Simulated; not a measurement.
# Amorphous C: valence band and core levels, part 5 of 7

Aim: make a small model of amorphous C and see how disorder spreads its core levels and valence spectrum.

DFT, LDA, plane-wave PAW, scalar-relativistic; PAW set soft_1.

So far. Step 5 (Dynamics at 300 K): Beyond half the shortest lattice vector, 3.4 Å, g(r) counts periodic images.

### Step 6. Relaxation

The quenched cell is relaxed to a local minimum.

Input file input.yaml:

```yaml
crystal:
  lattice:
    - [6.8554839657, 0.0, 0.0]
    - [0.0, 6.8554839657, 0.0]
    - [0.0, 0.0, 6.8554839657]
  atoms:
    - { symbol: C, position: [-0.1566876176, 0.3753693231, 0.8086712377] }
    - { symbol: C, position: [0.4563682209, 0.421023003, 0.6449810384] }
    - { symbol: C, position: [0.4323908661, 0.6104544878, 0.565113512] }
    - { symbol: C, position: [-0.0442915074, 0.5663565718, 0.4999275111] }
    - { symbol: C, position: [0.367628968, 0.9363882897, 0.6895485894] }
    - { symbol: C, position: [0.802040724, 0.5140000417, 0.6548658862] }
    - { symbol: C, position: [0.6795567875, 0.6156531599, 0.0809384469] }
    - { symbol: C, position: [1.0612279961, 0.3805258461, 0.4431102989] }
    - { symbol: C, position: [0.8780067406, 0.9206178598, 0.3052248045] }
    - { symbol: C, position: [0.6756411586, 0.1459315595, 0.4811265866] }
    - { symbol: C, position: [0.2291883042, 1.0839383153, 0.546916244] }
    - { symbol: C, position: [0.637306161, 1.2099212115, 0.2578472769] }
    - { symbol: C, position: [0.7942382637, 1.2788969987, 0.1384075607] }
    - { symbol: C, position: [0.763134732, 0.7198040365, 0.3283014636] }
    - { symbol: C, position: [0.2423816605, 1.0018463755, 0.1962027976] }
    - { symbol: C, position: [0.3688681922, 0.8735589203, 0.0698069849] }
    - { symbol: C, position: [0.4589493558, 1.3170747602, 0.1513720996] }
    - { symbol: C, position: [0.7941667386, 0.4317528594, 1.0074755399] }
    - { symbol: C, position: [0.4559962984, 0.8826248284, 0.8924827009] }
    - { symbol: C, position: [0.2404038257, 0.2485129953, 0.1226489191] }
    - { symbol: C, position: [0.207470686, 1.267835126, -0.1086185234] }
    - { symbol: C, position: [0.2718040544, 0.7357073708, 0.623316717] }
    - { symbol: C, position: [1.0723567477, 0.8389325549, 0.23454327] }
    - { symbol: C, position: [0.6062028863, 0.7398806534, 0.4930600844] }
    - { symbol: C, position: [0.3432875718, 0.6695591639, 0.1283381058] }
    - { symbol: C, position: [0.9108177708, 0.8811418347, 0.6537725743] }
    - { symbol: C, position: [0.9039995535, 1.0126014475, 0.8218244222] }
    - { symbol: C, position: [0.4847177816, 0.5185386421, 0.1148341248] }
    - { symbol: C, position: [0.3531161814, 1.3384542657, 0.7908720274] }
    - { symbol: C, position: [0.7699498478, 1.0574064784, 1.1417711419] }
    - { symbol: C, position: [0.7448123672, 0.7333962068, 0.689539884] }
    - { symbol: C, position: [0.3279440712, 1.0267453724, 0.3925603478] }
    - { symbol: C, position: [0.073142167, 0.7303365433, 0.5865631221] }
    - { symbol: C, position: [1.124966616, 0.4038661603, 0.256350182] }
    - { symbol: C, position: [-0.1157183596, 1.0388990791, 0.4930741921] }
    - { symbol: C, position: [0.0041384213, 1.2155869407, 0.790053006] }
    - { symbol: C, position: [0.1525764695, 0.6394293326, 0.2032989754] }
    - { symbol: C, position: [0.6525576498, 0.7831777837, 0.9011437617] }
    - { symbol: C, position: [0.0558691352, 1.1958124181, 0.5620610236] }
    - { symbol: C, position: [0.7690254661, 0.9590671323, 0.9564382999] }
    - { symbol: C, position: [0.5138753574, 0.9509413057, 0.5036923729] }
    - { symbol: C, position: [0.6527326212, 1.3296250543, 0.6122218436] }
kpoints:
  mp_grid: { grid: [2, 2, 2] }
scf:
  occupations: { method: fermi_dirac, width: 0.03 }
  n_extra_bands: 29
hamiltonian:
  xc: lda
  pseudopotentials: { kind: paw, paw: { folder: soft_1 }, xc_functional: pbe }
output:
  forces: true
relax:
  f_tol: 0.05
  max_steps: 60
```

Started as:

```console
dft run input.yaml --threads 8 --pin off --max-ram 23552MiB --backend cpu --events-out ev --progress --plain --runs-dir out
```

Numbers of over 12 decimals in the logs are rounded to 6 here.

The program printed:

```text
[...]
Crystal: 42 atoms, lattice volume = 322.192 Å³
Basis set: ecut = 420 eV, 6355 PW (Γ)
Bands: 113, of which v1, the nominal top of the filled ones, is band 84 counted from 1 (83 counted from 0)
Symmetry: 1 space group operations
[...]
k-points: 8
[...]
SCF iter   1: F=—  HF=-10186.451089 eV  |F-HF|=—  |Δ(HF+E_count)|=         —  Δρ=1.20e-1  dr2=3.99e1  ethr=3.10e-3  ⟨swp⟩=6.0  Hψ=3674  notcnv=0  defer=131
[...]
SCF iter   7: F=-10170.093687 eV  HF=-10170.093687 eV  |F-HF|=2.51e-7  |Δ(HF+E_count)|=   5.33e-6  Δρ=3.69e-5  dr2=6.41e-6  ethr=3.72e-8  ⟨swp⟩=4.0  Hψ=2683  notcnv=0
SCF 1 converged in 7 iterations: F = -10170.093687 eV  dr2 = 6.41e-6
[...]
relax step   1: F+E_penalty+E_count = -10170.09368673 eV  Δ(F+E_penalty+E_count) = +0.000e0 eV  max|allowed force component| = 2.805e0 eV/Å  Δτ_max = 0.0000 Å  (7 SCF iters, dr2 threshold 6.25e-5 eV, accepted)
[...]
SCF iter   7: F=-10171.644053 eV  HF=-10171.644074 eV  |F-HF|=2.11e-5  |Δ(HF+E_count)|=   9.34e-6  Δρ=7.15e-5  dr2=2.53e-5  ethr=5.11e-8  ⟨swp⟩=3.1  Hψ=2235  notcnv=0
SCF 2 converged in 7 iterations: F = -10171.644053 eV  dr2 = 2.53e-5
[...]
relax step   2: F+E_penalty+E_count = -10171.64405313 eV  Δ(F+E_penalty+E_count) = -1.550e0 eV  max|allowed force component| = 1.492e0 eV/Å  Δτ_max = 0.1481 Å  (7 SCF iters, dr2 threshold 1.00e-4 eV, accepted)
[...]
SCF iter   8: F=-10171.236084 eV  HF=-10171.236093 eV  |F-HF|=9.17e-6  |Δ(HF+E_count)|=   1.05e-5  Δρ=5.04e-5  dr2=1.13e-5  ethr=3.90e-8  ⟨swp⟩=3.2  Hψ=2228  notcnv=0
SCF 3 converged in 8 iterations: F = -10171.236084 eV  dr2 = 1.13e-5
relax step   3: F+E_penalty+E_count = -10171.23608373 eV  Δ(F+E_penalty+E_count) = +4.080e-1 eV  max|allowed force component| = 2.914e0 eV/Å  Δτ_max = 0.2000 Å  (8 SCF iters, dr2 threshold 1.00e-4 eV, rejected (line search))
[...]
relax step   4: F+E_penalty+E_count = -10172.23041079 eV  Δ(F+E_penalty+E_count) = -5.864e-1 eV  max|allowed force component| = 7.053e-1 eV/Å  Δτ_max = 0.0991 Å  (11 SCF iters, accepted)
[...]
relax step   5: F+E_penalty+E_count = -10172.26105746 eV  Δ(F+E_penalty+E_count) = -3.065e-2 eV  max|allowed force component| = 5.376e-1 eV/Å  Δτ_max = 0.0217 Å  (5 SCF iters, dr2 threshold 1.00e-4 eV, accepted)
[...]
relax step   6: F+E_penalty+E_count = -10172.27521722 eV  Δ(F+E_penalty+E_count) = -1.416e-2 eV  max|allowed force component| = 2.352e-1 eV/Å  Δτ_max = 0.0145 Å  (4 SCF iters, dr2 threshold 6.46e-5 eV, accepted)
[...]
relax step   7: F+E_penalty+E_count = -10172.28083713 eV  Δ(F+E_penalty+E_count) = -5.620e-3 eV  max|allowed force component| = 1.184e-1 eV/Å  Δτ_max = 0.0174 Å  (5 SCF iters, dr2 threshold 1.06e-5 eV, accepted)
[...]
relax step   8: F+E_penalty+E_count = -10172.28205691 eV  Δ(F+E_penalty+E_count) = -1.220e-3 eV  max|allowed force component| = 6.668e-2 eV/Å  Δτ_max = 0.0073 Å  (4 SCF iters, dr2 threshold 2.68e-6 eV, accepted)
SCF iter   1: F=—  HF=-10172.283017 eV  |F-HF|=—  |Δ(HF+E_count)|=         —  Δρ=5.08e-4  dr2=5.71e-4  ethr=3.29e-6  ⟨swp⟩=2.6  Hψ=1863  notcnv=0  defer=172
[...]
SCF iter   6: F=-10172.282678 eV  HF=-10172.282678 eV  |F-HF|=5.26e-8  |Δ(HF+E_count)|=   2.06e-8  Δρ=3.77e-6  dr2=6.48e-8  ethr=5.95e-11  ⟨swp⟩=4.0  Hψ=2682  notcnv=0
SCF 9 converged in 6 iterations: F = -10172.282678 eV  dr2 = 6.48e-8
relax step   9: F+E_penalty+E_count = -10172.28267769 eV  Δ(F+E_penalty+E_count) = -6.208e-4 eV  max|allowed force component| = 2.575e-2 eV/Å  Δτ_max = 0.0070 Å  (6 SCF iters, accepted)
SCF converged after 6 iterations
Free energy (F): -10172.282678 eV
[...]
Internal energy: -10172.268007 eV  (E = F + TS)
E sigma→0 (E₀):  -10172.275342 eV
Entropy (-TS):   -0.014671 eV (-0.349 meV/atom)
Fermi energy:    8.723062 eV
[...]
--- Forces (eV/Å), atoms counted from 1 ---
  atom   1  C      0.01811749     0.01405509     0.02019643
  atom   2  C      0.01134690     0.00246999    -0.00411692
  atom   3  C     -0.01120934    -0.00142592     0.00287666
  atom   4  C      0.02574548    -0.00315003     0.01710943
  atom   5  C     -0.00391141     0.00690345    -0.00613904
  atom   6  C     -0.01151231    -0.02071957    -0.00893412
  atom   7  C      0.00457667     0.00371222     0.01039763
  atom   8  C     -0.00051678     0.01093424    -0.01178734
  atom   9  C     -0.00046601    -0.01026878    -0.00423406
  atom  10  C      0.00339337    -0.00754114     0.00782763
  atom  11  C      0.00919070    -0.01100655     0.00479119
  atom  12  C     -0.00629667    -0.00574521    -0.00802694
  atom  13  C      0.00740567    -0.00490000    -0.00313168
  atom  14  C     -0.00584448     0.00774505    -0.01720906
  atom  15  C     -0.00141002     0.00078190     0.00083447
  atom  16  C      0.01012193    -0.00242234    -0.00981021
  atom  17  C      0.00368581    -0.00077450     0.00432079
  atom  18  C      0.00221112     0.00213090    -0.00622167
  atom  19  C     -0.00076275    -0.00227425     0.00883452
  atom  20  C     -0.00504367    -0.00294113    -0.00374480
  atom  21  C      0.00520798     0.00500190     0.00517106
  atom  22  C      0.01283948     0.00481345    -0.00135313
  atom  23  C     -0.00808674     0.00888588     0.00338802
  atom  24  C      0.00287085    -0.00153189     0.00919670
  atom  25  C      0.00468340    -0.00050030    -0.00033218
  atom  26  C      0.00652760    -0.00779432     0.00627323
  atom  27  C     -0.00398670     0.00027516     0.01162160
  atom  28  C     -0.00094594    -0.00058064    -0.00238193
  atom  29  C     -0.00684214    -0.00093056     0.00291995
  atom  30  C     -0.00480107     0.00091573     0.00717750
  atom  31  C     -0.00674829     0.00256127    -0.00892224
  atom  32  C     -0.00491571     0.00220226    -0.00487393
  atom  33  C     -0.01483854    -0.00547750    -0.00881126
  atom  34  C     -0.00565207    -0.00419054     0.00521700
  atom  35  C      0.00405438     0.01404086    -0.00036091
  atom  36  C     -0.00909376    -0.00223425    -0.00123598
  atom  37  C     -0.00527947    -0.00653566     0.00609105
  atom  38  C     -0.00213471     0.00862456    -0.00504484
  atom  39  C     -0.00801030    -0.00355503    -0.00413399
  atom  40  C      0.00203021     0.00170418    -0.00646822
  atom  41  C      0.00622142     0.00124311     0.00681426
  atom  42  C     -0.01198128     0.00740399    -0.01374020
  max |Σ_I F_I| component: 9.49e-5 eV/Å
--- Relaxed structure (9 steps of the walk, 8 accepted, 0 SCFs on fresh bases) ---
  F+E_penalty+E_count = -10172.28267769 eV   max|allowed force component| = 2.575e-2 eV/Å
  atoms:
    - { symbol: C, position: [-0.167074, 0.366295, 0.805539] }
    - { symbol: C, position: [0.463465, 0.431740, 0.658982] }
    - { symbol: C, position: [0.432941, 0.618305, 0.566832] }
    - { symbol: C, position: [-0.037699, 0.557338, 0.509791] }
    - { symbol: C, position: [0.368344, 0.941295, 0.677749] }
    - { symbol: C, position: [0.809388, 0.514431, 0.649580] }
    - { symbol: C, position: [0.684044, 0.602414, 0.087810] }
    - { symbol: C, position: [1.056674, 0.382050, 0.433087] }
    - { symbol: C, position: [0.877296, 0.909546, 0.292717] }
    - { symbol: C, position: [0.671544, 0.141146, 0.485508] }
    - { symbol: C, position: [0.239740, 1.084393, 0.548689] }
    - { symbol: C, position: [0.631642, 1.210017, 0.262372] }
    - { symbol: C, position: [0.795327, 1.266200, 0.141928] }
    - { symbol: C, position: [0.758687, 0.713701, 0.322358] }
    - { symbol: C, position: [0.240583, 1.006204, 0.187321] }
    - { symbol: C, position: [0.368059, 0.876263, 0.062526] }
    - { symbol: C, position: [0.452799, 1.323757, 0.173999] }
    - { symbol: C, position: [0.792920, 0.416333, 1.013398] }
    - { symbol: C, position: [0.457013, 0.886952, 0.884159] }
    - { symbol: C, position: [0.239249, 0.256210, 0.124483] }
    - { symbol: C, position: [0.193448, 1.279493, -0.104397] }
    - { symbol: C, position: [0.272217, 0.743114, 0.621364] }
    - { symbol: C, position: [1.075299, 0.842869, 0.230059] }
    - { symbol: C, position: [0.605189, 0.748594, 0.499805] }
    - { symbol: C, position: [0.346610, 0.674895, 0.133986] }
    - { symbol: C, position: [0.911922, 0.871656, 0.650660] }
    - { symbol: C, position: [0.914339, 1.007059, 0.820301] }
    - { symbol: C, position: [0.486596, 0.522261, 0.130158] }
    - { symbol: C, position: [0.329806, 1.357275, 0.785290] }
    - { symbol: C, position: [0.776051, 1.053199, 1.140443] }
    - { symbol: C, position: [0.737822, 0.725132, 0.687387] }
    - { symbol: C, position: [0.333996, 1.023861, 0.387845] }
    - { symbol: C, position: [0.073633, 0.725977, 0.593142] }
    - { symbol: C, position: [1.131860, 0.416083, 0.253752] }
    - { symbol: C, position: [-0.123273, 1.031727, 0.486969] }
    - { symbol: C, position: [-0.00145447, 1.211002, 0.779487] }
    - { symbol: C, position: [0.156811, 0.646512, 0.201924] }
    - { symbol: C, position: [0.656974, 0.778257, 0.896283] }
    - { symbol: C, position: [0.045669, 1.185937, 0.552020] }
    - { symbol: C, position: [0.778171, 0.954842, 0.951664] }
    - { symbol: C, position: [0.515684, 0.959681, 0.504186] }
    - { symbol: C, position: [0.663848, 1.337172, 0.634525] }
```

Elapsed: 19 s, on 8 threads of Arm Neoverse V1, shared host; peak memory 1.6 GiB.

Step by step:

```tsv
step	energy less that of the first step (eV)	largest force component (eV/Å)
1	0.0000	2.8052
2	-1.5504	1.4921
3	-1.1424	2.9137
4	-2.1367	0.7053
5	-2.1674	0.5376
6	-2.1815	0.2352
7	-2.1871	0.1184
8	-2.1884	0.0667
9	-2.1890	0.0257
```

Relaxation step 3 was tried and not accepted.

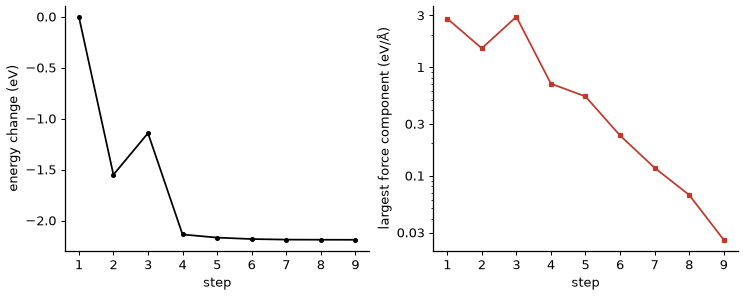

Energy and largest force along the relaxation.

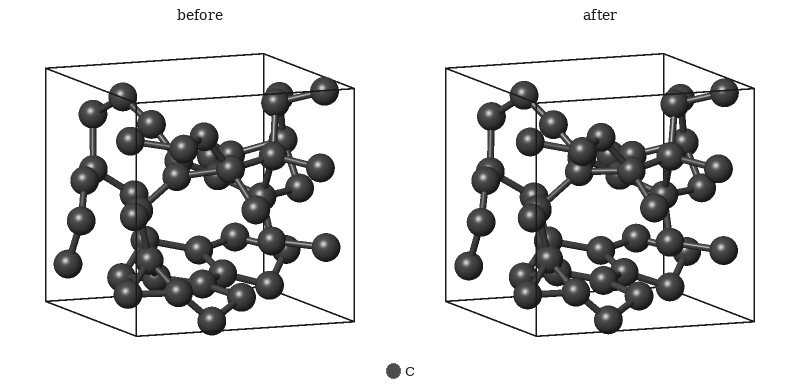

Before and after, at one scale.

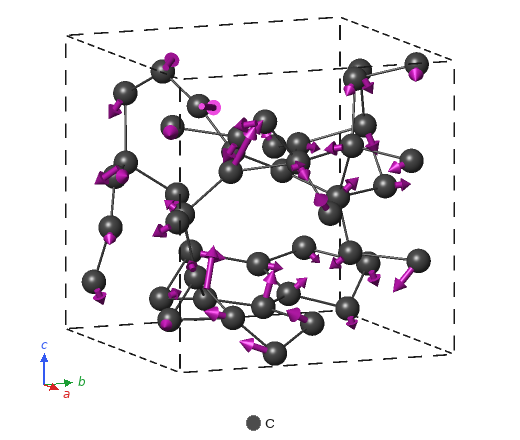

Displacements in the relaxation, exaggerated; the longest in the cell stands for 0.21 Å. Some periodic images of atoms are drawn too.

The atoms that moved most (Å):

```tsv
atom	dx	dy	dz	length
C29	-0.160	0.129	-0.038	0.209
C42	0.076	0.052	0.153	0.179
C17	-0.042	0.046	0.155	0.167
C2	0.049	0.073	0.096	0.130
C21	-0.096	0.080	0.029	0.128
C39	-0.070	-0.068	-0.069	0.119
C9	-0.005	-0.076	-0.086	0.115
C18	-0.009	-0.106	0.041	0.114
```

Numbers from this step:

- free energy: -10172.2827 eV
- energy at zero smearing: -10172.2753 eV
- smearing term TS: 0.01467 eV
- Fermi energy: 8.723 eV

The relaxation ends 52 meV an atom lower, with a largest force component of 0.026 eV/Å.

(Continued in part 6 of 7.)

[Logs are printed without paths, hosts, clocks, repeated set-up lines and the standing remarks that a program may print on its own settings, such as how far it seeks lower states.]

[Hosts, paths, dates, database ids (printed as entryN), source tags and the programs' standing remarks are cut or masked in the printed files.]

[Maps of the electrostatic potential energy from the program leave out the sawtooth potential of an applied field or a dipole correction, so their vacuum need not be flat; work functions include it.]
